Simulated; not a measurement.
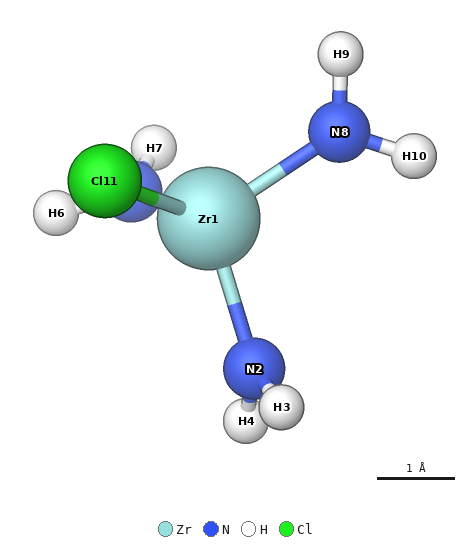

Fig. 1: The input geometry (ball-and-stick view, seen at a tilt; atoms are numbered from 1 in the order of the input). Sticks mark near contacts. Bond lengths as drawn: Cl–Zr 2.41 Å, H–N 1.03 Å and N–Zr 2.04 Å.

# Molecular dynamics, with input and output: ZrN3H6Cl (part 1 of 2)

System: ZrN3H6Cl.
Method: RKS PBE/def2-SVP.

It belongs to a series of runs on one base structure; here: dynamics from the start. Figures and captions count atoms from 1; the log counts them from 0 in places.

## Input file
```yaml
crystal:
  periodic: [false, false, false]
  atoms:
    - { symbol: Zr, position_ang: [-0.022562, -0.019617, 0.003876] }
    - { symbol: "N", position_ang: [0.085125, 0.093323, 2.036606] }
    - { symbol: H, position_ang: [-0.714439, -0.100507, 2.654466] }
    - { symbol: H, position_ang: [0.916949, 0.215609, 2.624765] }
    - { symbol: "N", position_ang: [1.895213, 0.015945, -0.687066] }
    - { symbol: H, position_ang: [2.507641, -0.810872, -0.686437] }
    - { symbol: H, position_ang: [2.377804, 0.765919, -1.194496] }
    - { symbol: "N", position_ang: [-0.914333, 1.700283, -0.631951] }
    - { symbol: H, position_ang: [-1.278524, 1.828973, -1.585564] }
    - { symbol: H, position_ang: [-1.198849, 2.512062, -0.072482] }
    - { symbol: Cl, position_ang: [-1.211626, -1.981718, -0.732617] }
basis:
  gaussian: { orbitals: def2-SVP }
hamiltonian:
  xc: pbe
md:
  timestep: 1.0
  n_steps: 166
  ensemble: nve
  temperature: 500.0
  initial_velocities: maxwell_boltzmann
  seed: 560533
```

Hardware: 4 threads of AMD EPYC (Zen 5), 32 GiB of memory available, shared host.

Launched with:
```bash
dft run input.yaml --threads 4 --pin off --max-ram 5120MiB --backend cpu --events-out ev --progress --plain --runs-dir out
```

## Log
```
Engine: dft, x86_64-unknown-linux-gnu
Functional definition: PBE
  parameter kappa = 0.804
  parameter beta = 0.06672455060314922
  exchange = pbe_x(kappa = kappa, mu = beta*pi^2/3)
  correlation = pbe_c(beta = beta)
1337 factors; their error is unknown
mean field evaluation 1: about -18333.6133 eV, gradient 1.1e2 eV
mean field evaluation 2: about -18143.1308 eV, gradient 2.7e2 eV
mean field evaluation 4: about -18356.7613 eV, gradient 2.7e1 eV
mean field evaluation 8: about -18358.8532 eV, gradient 1.2e-1 eV
mean field evaluation 16: about -18358.7989 eV, gradient 2.8e-4 eV
mean field -18358.79894320 eV, -674.6734171218 hartree, gradient 2.6e-5 eV, S^2 0.000000; 0 other end points of the search recorded, 0 dependent functions left out
the calculation of the forces begins
reference -18358.79903778 eV, -674.6734205976 hartree; 28, 28 occupied and 93, 93 virtual orbitals, 1337 factors
md step     0: t =     0.00 fs  T =   500.0 K  F+E_penalty+E_count = -18358.79894320 eV  E_kin = 0.581670 eV  conserved = -18358.21727321 eV  (30 SCF iters)
these checks for a lower state are left out or cut short: starts, cluster_reference, orbital_swaps, neighbouring_geometries, increment
1337 factors; their error is unknown
mean field -18358.72106370 eV, -674.6705551029 hartree, gradient 1.3e-5 eV, S^2 0.000000; 0 other end points of the search recorded, 0 dependent functions left out
the calculation of the forces begins
reference -18358.72115851 eV, -674.6705585871 hartree; 28, 28 occupied and 93, 93 virtual orbitals, 1337 factors
md step     1: t =     1.00 fs  T =   440.8 K  F+E_penalty+E_count = -18358.72106370 eV  E_kin = 0.512820 eV  conserved = -18358.20824392 eV  (31 SCF iters)
[... from here on the SCF iterations and repeated set-up lines of each step are left out, up to the last step ...]
md step     2: t =     2.00 fs  T =   341.6 K  F+E_penalty+E_count = -18358.59610359 eV  E_kin = 0.397380 eV  conserved = -18358.19872353 eV  (32 SCF iters)
md step     3: t =     3.00 fs  T =   317.3 K  F+E_penalty+E_count = -18358.56696569 eV  E_kin = 0.369147 eV  conserved = -18358.19781843 eV  (31 SCF iters)
md step     4: t =     4.00 fs  T =   380.2 K  F+E_penalty+E_count = -18358.64809325 eV  E_kin = 0.442249 eV  conserved = -18358.20584449 eV  (32 SCF iters)
md step     5: t =     5.00 fs  T =   431.8 K  F+E_penalty+E_count = -18358.71785989 eV  E_kin = 0.502305 eV  conserved = -18358.21555527 eV  (32 SCF iters)
md step     6: t =     6.00 fs  T =   370.8 K  F+E_penalty+E_count = -18358.64332412 eV  E_kin = 0.431384 eV  conserved = -18358.21194016 eV  (31 SCF iters)
md step     7: t =     7.00 fs  T =   257.9 K  F+E_penalty+E_count = -18358.49529685 eV  E_kin = 0.300014 eV  conserved = -18358.19528262 eV  (31 SCF iters)
md step     8: t =     8.00 fs  T =   259.8 K  F+E_penalty+E_count = -18358.50092901 eV  E_kin = 0.302269 eV  conserved = -18358.19865991 eV  (32 SCF iters)
md step     9: t =     9.00 fs  T =   345.1 K  F+E_penalty+E_count = -18358.61614423 eV  E_kin = 0.401417 eV  conserved = -18358.21472770 eV  (32 SCF iters)
md step    10: t =    10.00 fs  T =   344.9 K  F+E_penalty+E_count = -18358.61497527 eV  E_kin = 0.401203 eV  conserved = -18358.21377186 eV  (32 SCF iters)
md step    11: t =    11.00 fs  T =   247.2 K  F+E_penalty+E_count = -18358.49068883 eV  E_kin = 0.287529 eV  conserved = -18358.20315982 eV  (32 SCF iters)
md step    12: t =    12.00 fs  T =   168.6 K  F+E_penalty+E_count = -18358.39324266 eV  E_kin = 0.196122 eV  conserved = -18358.19712070 eV  (32 SCF iters)
md step    13: t =    13.00 fs  T =   184.9 K  F+E_penalty+E_count = -18358.41529249 eV  E_kin = 0.215057 eV  conserved = -18358.20023593 eV  (31 SCF iters)
md step    14: t =    14.00 fs  T =   257.3 K  F+E_penalty+E_count = -18358.50918704 eV  E_kin = 0.299276 eV  conserved = -18358.20991146 eV  (32 SCF iters)
md step    15: t =    15.00 fs  T =   272.0 K  F+E_penalty+E_count = -18358.53234460 eV  E_kin = 0.316445 eV  conserved = -18358.21589929 eV  (32 SCF iters)
md step    16: t =    16.00 fs  T =   179.4 K  F+E_penalty+E_count = -18358.41407841 eV  E_kin = 0.208750 eV  conserved = -18358.20532808 eV  (32 SCF iters)
md step    17: t =    17.00 fs  T =   106.9 K  F+E_penalty+E_count = -18358.31743606 eV  E_kin = 0.124370 eV  conserved = -18358.19306558 eV  (32 SCF iters)
md step    18: t =    18.00 fs  T =   171.5 K  F+E_penalty+E_count = -18358.40470708 eV  E_kin = 0.199503 eV  conserved = -18358.20520446 eV  (30 SCF iters)
md step    19: t =    19.00 fs  T =   257.3 K  F+E_penalty+E_count = -18358.51526020 eV  E_kin = 0.299307 eV  conserved = -18358.21595359 eV  (32 SCF iters)
md step    20: t =    20.00 fs  T =   236.5 K  F+E_penalty+E_count = -18358.48470207 eV  E_kin = 0.275076 eV  conserved = -18358.20962643 eV  (31 SCF iters)
md step    21: t =    21.00 fs  T =   161.1 K  F+E_penalty+E_count = -18358.38753783 eV  E_kin = 0.187422 eV  conserved = -18358.20011561 eV  (32 SCF iters)
md step    22: t =    22.00 fs  T =   142.5 K  F+E_penalty+E_count = -18358.36345301 eV  E_kin = 0.165781 eV  conserved = -18358.19767234 eV  (32 SCF iters)
md step    23: t =    23.00 fs  T =   212.4 K  F+E_penalty+E_count = -18358.45072422 eV  E_kin = 0.247061 eV  conserved = -18358.20366357 eV  (32 SCF iters)
md step    24: t =    24.00 fs  T =   296.2 K  F+E_penalty+E_count = -18358.55787944 eV  E_kin = 0.344633 eV  conserved = -18358.21324648 eV  (32 SCF iters)
md step    25: t =    25.00 fs  T =   288.0 K  F+E_penalty+E_count = -18358.54908810 eV  E_kin = 0.335021 eV  conserved = -18358.21406756 eV  (32 SCF iters)
md step    26: t =    26.00 fs  T =   199.1 K  F+E_penalty+E_count = -18358.43127163 eV  E_kin = 0.231583 eV  conserved = -18358.19968860 eV  (32 SCF iters)
md step    27: t =    27.00 fs  T =   182.6 K  F+E_penalty+E_count = -18358.40853562 eV  E_kin = 0.212426 eV  conserved = -18358.19610979 eV  (31 SCF iters)
md step    28: t =    28.00 fs  T =   270.9 K  F+E_penalty+E_count = -18358.52660165 eV  E_kin = 0.315136 eV  conserved = -18358.21146603 eV  (32 SCF iters)
md step    29: t =    29.00 fs  T =   311.4 K  F+E_penalty+E_count = -18358.57710152 eV  E_kin = 0.362272 eV  conserved = -18358.21482918 eV  (32 SCF iters)
md step    30: t =    30.00 fs  T =   248.4 K  F+E_penalty+E_count = -18358.49457228 eV  E_kin = 0.289018 eV  conserved = -18358.20555461 eV  (32 SCF iters)
md step    31: t =    31.00 fs  T =   177.6 K  F+E_penalty+E_count = -18358.40496772 eV  E_kin = 0.206636 eV  conserved = -18358.19833219 eV  (32 SCF iters)
md step    32: t =    32.00 fs  T =   188.0 K  F+E_penalty+E_count = -18358.41799552 eV  E_kin = 0.218693 eV  conserved = -18358.19930247 eV  (33 SCF iters)
md step    33: t =    33.00 fs  T =   267.8 K  F+E_penalty+E_count = -18358.51901934 eV  E_kin = 0.311499 eV  conserved = -18358.20752017 eV  (33 SCF iters)
md step    34: t =    34.00 fs  T =   317.6 K  F+E_penalty+E_count = -18358.58472200 eV  E_kin = 0.369428 eV  conserved = -18358.21529438 eV  (33 SCF iters)
md step    35: t =    35.00 fs  T =   260.8 K  F+E_penalty+E_count = -18358.51279312 eV  E_kin = 0.303439 eV  conserved = -18358.20935455 eV  (32 SCF iters)
md step    36: t =    36.00 fs  T =   178.7 K  F+E_penalty+E_count = -18358.40325481 eV  E_kin = 0.207835 eV  conserved = -18358.19541942 eV  (33 SCF iters)
md step    37: t =    37.00 fs  T =   206.2 K  F+E_penalty+E_count = -18358.44240540 eV  E_kin = 0.239923 eV  conserved = -18358.20248203 eV  (33 SCF iters)
md step    38: t =    38.00 fs  T =   278.3 K  F+E_penalty+E_count = -18358.53855199 eV  E_kin = 0.323772 eV  conserved = -18358.21477980 eV  (32 SCF iters)
md step    39: t =    39.00 fs  T =   260.9 K  F+E_penalty+E_count = -18358.51418186 eV  E_kin = 0.303502 eV  conserved = -18358.21067979 eV  (33 SCF iters)
md step    40: t =    40.00 fs  T =   180.3 K  F+E_penalty+E_count = -18358.41097952 eV  E_kin = 0.209717 eV  conserved = -18358.20126214 eV  (32 SCF iters)
md step    41: t =    41.00 fs  T =   144.3 K  F+E_penalty+E_count = -18358.36546500 eV  E_kin = 0.167864 eV  conserved = -18358.19760132 eV  (33 SCF iters)
md step    42: t =    42.00 fs  T =   199.4 K  F+E_penalty+E_count = -18358.43420527 eV  E_kin = 0.231966 eV  conserved = -18358.20223921 eV  (33 SCF iters)
md step    43: t =    43.00 fs  T =   287.5 K  F+E_penalty+E_count = -18358.54609532 eV  E_kin = 0.334475 eV  conserved = -18358.21162029 eV  (32 SCF iters)
md step    44: t =    44.00 fs  T =   303.1 K  F+E_penalty+E_count = -18358.56682735 eV  E_kin = 0.352603 eV  conserved = -18358.21422447 eV  (33 SCF iters)
md step    45: t =    45.00 fs  T =   236.2 K  F+E_penalty+E_count = -18358.47641954 eV  E_kin = 0.274784 eV  conserved = -18358.20163509 eV  (32 SCF iters)
md step    46: t =    46.00 fs  T =   222.0 K  F+E_penalty+E_count = -18358.45507763 eV  E_kin = 0.258289 eV  conserved = -18358.19678845 eV  (32 SCF iters)
md step    47: t =    47.00 fs  T =   305.3 K  F+E_penalty+E_count = -18358.56559182 eV  E_kin = 0.355161 eV  conserved = -18358.21043081 eV  (32 SCF iters)
md step    48: t =    48.00 fs  T =   351.7 K  F+E_penalty+E_count = -18358.62352222 eV  E_kin = 0.409163 eV  conserved = -18358.21435933 eV  (32 SCF iters)
md step    49: t =    49.00 fs  T =   300.4 K  F+E_penalty+E_count = -18358.55596146 eV  E_kin = 0.349517 eV  conserved = -18358.20644420 eV  (31 SCF iters)
md step    50: t =    50.00 fs  T =   231.6 K  F+E_penalty+E_count = -18358.46875571 eV  E_kin = 0.269401 eV  conserved = -18358.19935506 eV  (32 SCF iters)
md step    51: t =    51.00 fs  T =   231.2 K  F+E_penalty+E_count = -18358.46841026 eV  E_kin = 0.268992 eV  conserved = -18358.19941871 eV  (32 SCF iters)
md step    52: t =    52.00 fs  T =   298.0 K  F+E_penalty+E_count = -18358.55349439 eV  E_kin = 0.346729 eV  conserved = -18358.20676546 eV  (31 SCF iters)
md step    53: t =    53.00 fs  T =   344.3 K  F+E_penalty+E_count = -18358.61467853 eV  E_kin = 0.400492 eV  conserved = -18358.21418621 eV  (31 SCF iters)
md step    54: t =    54.00 fs  T =   297.9 K  F+E_penalty+E_count = -18358.55539429 eV  E_kin = 0.346577 eV  conserved = -18358.20881689 eV  (32 SCF iters)
md step    55: t =    55.00 fs  T =   230.5 K  F+E_penalty+E_count = -18358.46510297 eV  E_kin = 0.268126 eV  conserved = -18358.19697656 eV  (32 SCF iters)
md step    56: t =    56.00 fs  T =   257.3 K  F+E_penalty+E_count = -18358.50268264 eV  E_kin = 0.299350 eV  conserved = -18358.20333239 eV  (32 SCF iters)
md step    57: t =    57.00 fs  T =   320.6 K  F+E_penalty+E_count = -18358.58634962 eV  E_kin = 0.372943 eV  conserved = -18358.21340688 eV  (33 SCF iters)
md step    58: t =    58.00 fs  T =   305.8 K  F+E_penalty+E_count = -18358.56675224 eV  E_kin = 0.355790 eV  conserved = -18358.21096227 eV  (32 SCF iters)
md step    59: t =    59.00 fs  T =   225.5 K  F+E_penalty+E_count = -18358.46545716 eV  E_kin = 0.262306 eV  conserved = -18358.20315135 eV  (33 SCF iters)
md step    60: t =    60.00 fs  T =   168.8 K  F+E_penalty+E_count = -18358.39527690 eV  E_kin = 0.196391 eV  conserved = -18358.19888561 eV  (32 SCF iters)
md step    61: t =    61.00 fs  T =   187.6 K  F+E_penalty+E_count = -18358.42028020 eV  E_kin = 0.218230 eV  conserved = -18358.20204987 eV  (33 SCF iters)
md step    62: t =    62.00 fs  T =   242.1 K  F+E_penalty+E_count = -18358.49190747 eV  E_kin = 0.281688 eV  conserved = -18358.21021935 eV  (33 SCF iters)
md step    63: t =    63.00 fs  T =   241.7 K  F+E_penalty+E_count = -18358.49393444 eV  E_kin = 0.281200 eV  conserved = -18358.21273482 eV  (32 SCF iters)
md step    64: t =    64.00 fs  T =   172.8 K  F+E_penalty+E_count = -18358.40352508 eV  E_kin = 0.200991 eV  conserved = -18358.20253392 eV  (32 SCF iters)
md step    65: t =    65.00 fs  T =   143.6 K  F+E_penalty+E_count = -18358.36539220 eV  E_kin = 0.167032 eV  conserved = -18358.19836060 eV  (33 SCF iters)
md step    66: t =    66.00 fs  T =   198.1 K  F+E_penalty+E_count = -18358.43818117 eV  E_kin = 0.230498 eV  conserved = -18358.20768322 eV  (32 SCF iters)
md step    67: t =    67.00 fs  T =   242.0 K  F+E_penalty+E_count = -18358.49390762 eV  E_kin = 0.281498 eV  conserved = -18358.21240948 eV  (32 SCF iters)
md step    68: t =    68.00 fs  T =   211.7 K  F+E_penalty+E_count = -18358.45427095 eV  E_kin = 0.246275 eV  conserved = -18358.20799631 eV  (32 SCF iters)
md step    69: t =    69.00 fs  T =   151.5 K  F+E_penalty+E_count = -18358.37745399 eV  E_kin = 0.176242 eV  conserved = -18358.20121171 eV  (32 SCF iters)
md step    70: t =    70.00 fs  T =   140.1 K  F+E_penalty+E_count = -18358.36260640 eV  E_kin = 0.163040 eV  conserved = -18358.19956603 eV  (32 SCF iters)
md step    71: t =    71.00 fs  T =   195.9 K  F+E_penalty+E_count = -18358.43316353 eV  E_kin = 0.227850 eV  conserved = -18358.20531394 eV  (32 SCF iters)
md step    72: t =    72.00 fs  T =   250.3 K  F+E_penalty+E_count = -18358.50371776 eV  E_kin = 0.291228 eV  conserved = -18358.21248929 eV  (31 SCF iters)
md step    73: t =    73.00 fs  T =   230.4 K  F+E_penalty+E_count = -18358.47755246 eV  E_kin = 0.267979 eV  conserved = -18358.20957348 eV  (32 SCF iters)
md step    74: t =    74.00 fs  T =   176.1 K  F+E_penalty+E_count = -18358.40487606 eV  E_kin = 0.204897 eV  conserved = -18358.19997911 eV  (32 SCF iters)
md step    75: t =    75.00 fs  T =   186.9 K  F+E_penalty+E_count = -18358.41905525 eV  E_kin = 0.217411 eV  conserved = -18358.20164452 eV  (30 SCF iters)
md step    76: t =    76.00 fs  T =   251.3 K  F+E_penalty+E_count = -18358.50191215 eV  E_kin = 0.292369 eV  conserved = -18358.20954295 eV  (32 SCF iters)
md step    77: t =    77.00 fs  T =   279.1 K  F+E_penalty+E_count = -18358.53617622 eV  E_kin = 0.324692 eV  conserved = -18358.21148441 eV  (31 SCF iters)
md step    78: t =    78.00 fs  T =   241.3 K  F+E_penalty+E_count = -18358.48635645 eV  E_kin = 0.280656 eV  conserved = -18358.20569999 eV  (32 SCF iters)
md step    79: t =    79.00 fs  T =   199.3 K  F+E_penalty+E_count = -18358.43195383 eV  E_kin = 0.231853 eV  conserved = -18358.20010065 eV  (33 SCF iters)
md step    80: t =    80.00 fs  T =   217.3 K  F+E_penalty+E_count = -18358.45424269 eV  E_kin = 0.252837 eV  conserved = -18358.20140525 eV  (32 SCF iters)
md step    81: t =    81.00 fs  T =   278.9 K  F+E_penalty+E_count = -18358.53316873 eV  E_kin = 0.324430 eV  conserved = -18358.20873850 eV  (33 SCF iters)
md step    82: t =    82.00 fs  T =   301.2 K  F+E_penalty+E_count = -18358.56343065 eV  E_kin = 0.350404 eV  conserved = -18358.21302682 eV  (32 SCF iters)
md step    83: t =    83.00 fs  T =   246.2 K  F+E_penalty+E_count = -18358.49276588 eV  E_kin = 0.286374 eV  conserved = -18358.20639178 eV  (32 SCF iters)
md step    84: t =    84.00 fs  T =   189.7 K  F+E_penalty+E_count = -18358.42039346 eV  E_kin = 0.220644 eV  conserved = -18358.19974922 eV  (32 SCF iters)
md step    85: t =    85.00 fs  T =   205.5 K  F+E_penalty+E_count = -18358.44299641 eV  E_kin = 0.239090 eV  conserved = -18358.20390623 eV  (31 SCF iters)
md step    86: t =    86.00 fs  T =   249.7 K  F+E_penalty+E_count = -18358.50171512 eV  E_kin = 0.290500 eV  conserved = -18358.21121492 eV  (32 SCF iters)
md step    87: t =    87.00 fs  T =   238.3 K  F+E_penalty+E_count = -18358.48724156 eV  E_kin = 0.277182 eV  conserved = -18358.21005953 eV  (31 SCF iters)
md step    88: t =    88.00 fs  T =   176.5 K  F+E_penalty+E_count = -18358.40797506 eV  E_kin = 0.205309 eV  conserved = -18358.20266632 eV  (31 SCF iters)
md step    89: t =    89.00 fs  T =   144.3 K  F+E_penalty+E_count = -18358.36693638 eV  E_kin = 0.167812 eV  conserved = -18358.19912399 eV  (32 SCF iters)
md step    90: t =    90.00 fs  T =   182.8 K  F+E_penalty+E_count = -18358.41607005 eV  E_kin = 0.212673 eV  conserved = -18358.20339701 eV  (32 SCF iters)
md step    91: t =    91.00 fs  T =   242.1 K  F+E_penalty+E_count = -18358.49254532 eV  E_kin = 0.281654 eV  conserved = -18358.21089144 eV  (32 SCF iters)
md step    92: t =    92.00 fs  T =   241.2 K  F+E_penalty+E_count = -18358.49200320 eV  E_kin = 0.280592 eV  conserved = -18358.21141134 eV  (31 SCF iters)
md step    93: t =    93.00 fs  T =   183.2 K  F+E_penalty+E_count = -18358.41625152 eV  E_kin = 0.213131 eV  conserved = -18358.20312009 eV  (32 SCF iters)
md step    94: t =    94.00 fs  T =   161.2 K  F+E_penalty+E_count = -18358.38719697 eV  E_kin = 0.187572 eV  conserved = -18358.19962530 eV  (32 SCF iters)
md step    95: t =    95.00 fs  T =   212.8 K  F+E_penalty+E_count = -18358.45465120 eV  E_kin = 0.247511 eV  conserved = -18358.20714032 eV  (32 SCF iters)
md step    96: t =    96.00 fs  T =   256.1 K  F+E_penalty+E_count = -18358.51049594 eV  E_kin = 0.297881 eV  conserved = -18358.21261501 eV  (32 SCF iters)
md step    97: t =    97.00 fs  T =   226.4 K  F+E_penalty+E_count = -18358.47056342 eV  E_kin = 0.263437 eV  conserved = -18358.20712618 eV  (31 SCF iters)
md step    98: t =    98.00 fs  T =   175.7 K  F+E_penalty+E_count = -18358.40444096 eV  E_kin = 0.204412 eV  conserved = -18358.20002895 eV  (32 SCF iters)
md step    99: t =    99.00 fs  T =   184.4 K  F+E_penalty+E_count = -18358.41445074 eV  E_kin = 0.214577 eV  conserved = -18358.19987402 eV  (32 SCF iters)
md step   100: t =   100.00 fs  T =   255.2 K  F+E_penalty+E_count = -18358.50340824 eV  E_kin = 0.296889 eV  conserved = -18358.20651905 eV  (32 SCF iters)
md step   101: t =   101.00 fs  T =   311.3 K  F+E_penalty+E_count = -18358.57455311 eV  E_kin = 0.362172 eV  conserved = -18358.21238152 eV  (32 SCF iters)
md step   102: t =   102.00 fs  T =   292.9 K  F+E_penalty+E_count = -18358.54955767 eV  E_kin = 0.340739 eV  conserved = -18358.20881883 eV  (32 SCF iters)
md step   103: t =   103.00 fs  T =   246.1 K  F+E_penalty+E_count = -18358.48694817 eV  E_kin = 0.286252 eV  conserved = -18358.20069663 eV  (31 SCF iters)
md step   104: t =   104.00 fs  T =   259.8 K  F+E_penalty+E_count = -18358.50421491 eV  E_kin = 0.302274 eV  conserved = -18358.20194107 eV  (32 SCF iters)
md step   105: t =   105.00 fs  T =   317.8 K  F+E_penalty+E_count = -18358.58117040 eV  E_kin = 0.369723 eV  conserved = -18358.21144766 eV  (32 SCF iters)
md step   106: t =   106.00 fs  T =   319.1 K  F+E_penalty+E_count = -18358.58325001 eV  E_kin = 0.371275 eV  conserved = -18358.21197464 eV  (32 SCF iters)
md step   107: t =   107.00 fs  T =   248.8 K  F+E_penalty+E_count = -18358.49333131 eV  E_kin = 0.289455 eV  conserved = -18358.20387611 eV  (32 SCF iters)
md step   108: t =   108.00 fs  T =   192.5 K  F+E_penalty+E_count = -18358.42290893 eV  E_kin = 0.223949 eV  conserved = -18358.19896017 eV  (32 SCF iters)
md step   109: t =   109.00 fs  T =   209.1 K  F+E_penalty+E_count = -18358.44524511 eV  E_kin = 0.243268 eV  conserved = -18358.20197689 eV  (32 SCF iters)
md step   110: t =   110.00 fs  T =   263.8 K  F+E_penalty+E_count = -18358.51619417 eV  E_kin = 0.306917 eV  conserved = -18358.20927753 eV  (31 SCF iters)
md step   111: t =   111.00 fs  T =   274.6 K  F+E_penalty+E_count = -18358.53129845 eV  E_kin = 0.319483 eV  conserved = -18358.21181530 eV  (32 SCF iters)
md step   112: t =   112.00 fs  T =   220.0 K  F+E_penalty+E_count = -18358.46122286 eV  E_kin = 0.255941 eV  conserved = -18358.20528200 eV  (32 SCF iters)
md step   113: t =   113.00 fs  T =   178.4 K  F+E_penalty+E_count = -18358.40656644 eV  E_kin = 0.207589 eV  conserved = -18358.19897725 eV  (32 SCF iters)
md step   114: t =   114.00 fs  T =   215.0 K  F+E_penalty+E_count = -18358.45534629 eV  E_kin = 0.250158 eV  conserved = -18358.20518815 eV  (32 SCF iters)
md step   115: t =   115.00 fs  T =   262.5 K  F+E_penalty+E_count = -18358.51895990 eV  E_kin = 0.305415 eV  conserved = -18358.21354471 eV  (32 SCF iters)
md step   116: t =   116.00 fs  T =   230.1 K  F+E_penalty+E_count = -18358.47677083 eV  E_kin = 0.267689 eV  conserved = -18358.20908160 eV  (32 SCF iters)
md step   117: t =   117.00 fs  T =   154.7 K  F+E_penalty+E_count = -18358.38084147 eV  E_kin = 0.179978 eV  conserved = -18358.20086344 eV  (32 SCF iters)
md step   118: t =   118.00 fs  T =   128.4 K  F+E_penalty+E_count = -18358.34856592 eV  E_kin = 0.149338 eV  conserved = -18358.19922780 eV  (32 SCF iters)
```

The PBE/def2-SVP dynamics run behind this (11 atoms in its input) took 1.7 min of wall time on 4 threads of AMD EPYC 9R45 (Zen 5). The machine was shared, so the time is rough. The program was a development build.
